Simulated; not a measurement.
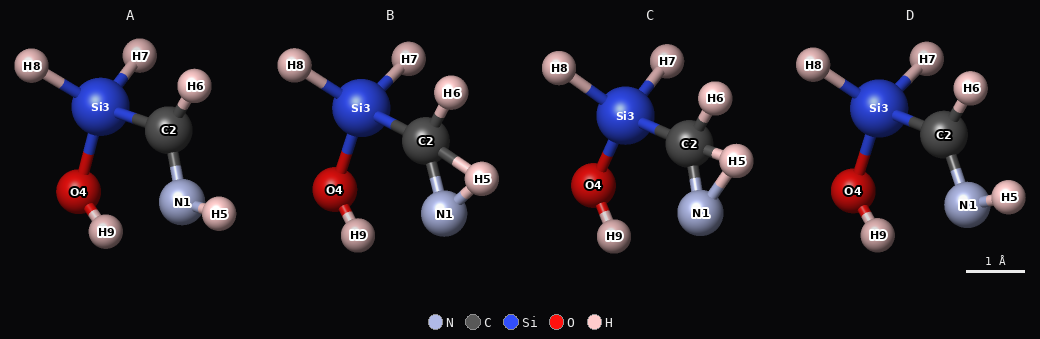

4 geometries from one relaxation of CH5NOSi, in shuffled order. Style: ball-and-stick. Shown from a free direction.

The run was meant to prepare an end point of a later path (hydrogen shift) calculation, from a guessed geometry; whether the relaxed structure still is that end point isn't judged here.

These are results of an electronic-structure code, RKS PBE-D4/def2-mTZVP, not measurements. (no spin polarisation; force threshold 0.02 eV/Å; at most 50 steps)

Put them in the order of the run, from the start to the converged end.

C, B, D, A. They are steps 0, 2, 4, 11, at +4.436 eV, +1.652 eV, +0.208 eV relative to the last. H5 moves most after the best rigid fit: 0.94 Å. Largest moves by element: H 0.94 Å, C 0.25 Å, N 0.23 Å, Si 0.20 Å, O 0.16 Å. Near-neighbour distances that change, for instance: C2–H5 1.090 → 1.937 Å, N1–H5 1.195 → 1.035 Å, Si3–O4 1.573 → 1.663 Å, N1–C2 1.235 → 1.285 Å. Bonds break, among them: C2–H5 (1.09 → 1.94 Å). Among the angles between lasting bonds that change: C2–N1–H5 53.3° → 112.8°, C2–Si3–O4 113.8° → 104.4°, Si3–O4–H9 113.6° → 108.6°. After 11 geometry steps the energy has fallen by 4.436 eV. Largest force component: 5.8 eV/Å at the start, 0.016 eV/Å at the end.

Cost: the PBE-D4/def2-mTZVP relaxation behind this (9 atoms in its input) took 14 s (wall time) on 2 threads of Intel Xeon 6975P-C (Granite Rapids), with a peak memory of 0.16 GiB. Launch command: `dft run input.yaml --threads 2 --pin off --max-ram 3072MiB --backend cpu --events-out ev --progress --plain --runs-dir out`. The host was shared, so the time is rough. The program was a development build.
